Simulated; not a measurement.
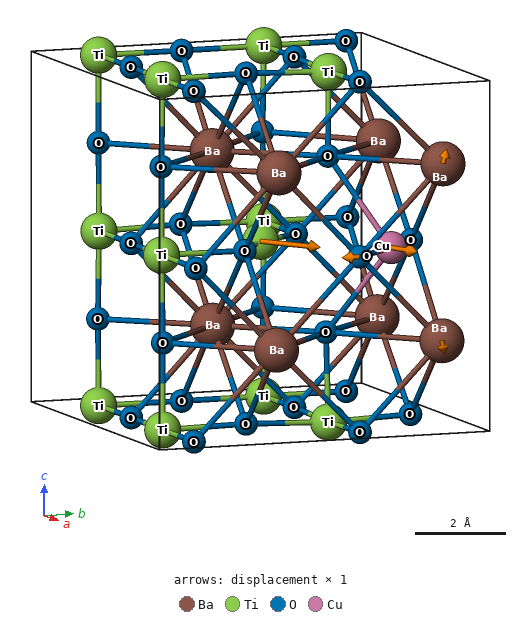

A relaxation of a defect cell of composition Ba₈Ti₈O₂₄Cu. The starting structure is drawn; orange arrows show the displacements, at their true length.

The picture is a ball-and-stick view of the cell of the calculation (origin shifted), seen slightly off an axis.

Level of theory: DFT, PBEsol, PAW, plane waves. (plane-wave cutoff 420 eV; k-point mesh 1 × 1 × 1; mesh shifted by (0.25, 0.25, 0.25); collinear spin; atoms relaxed in a fixed cell; force threshold 0.03 eV/Å; at most 80 steps)

> What happened in the run?

After 14 accepted moves (16 points after the start) the energy has fallen by 22.897 eV per cell of the calculation. The largest force component goes from 26 to 0.025 eV/Å. The line search rejected the trial step at point 13 of the run. 1 step only repeated the SCF at the same geometry. The largest move is that of a Ti atom, 1.48 Å along [1 1 0]. Largest moves by element: Ti 1.48 Å, Cu 0.86 Å, O 0.42 Å, Ba 0.36 Å. The lattice vectors keep their values. Among the contacts that change: O–Ti 3.380 → 2.064 Å, O–Ti 3.352 → 2.043 Å, Ba–Ti 2.309 → 3.394 Å, Cu–O 3.019 → 1.972 Å. New bonds form: Cu–O (3.02 → 1.97 Å), Cu–Ti (3.20 → 2.52 Å), O–Ti (2.54 → 1.88 Å), O–Ti (2.61 → 2.07 Å). Bond angles that change, for instance: O–Ti–O 161.0° → 90.7°, O–Cu–O 168.1° → 106.2°, Ti–O–Ti 125.6° → 172.6°.

Limits of the set-up: the periodic images lie only 7.9 Å apart, so the values are limited by the cell's size.

Timing: the PBEsol relaxation behind this (41 atoms in its input) took 96 s of wall time on one NVIDIA H100 GPU, with 2 threads of AMD EPYC 7R13. Command: `dft run in.yaml --threads 2 --pin off --max-ram 20900MiB --runs-dir r --events-out ev --progress --plain --backend cuda --devices 0, --max-vram 18GiB`. The host was shared, so the time is rough. The program was a development build.
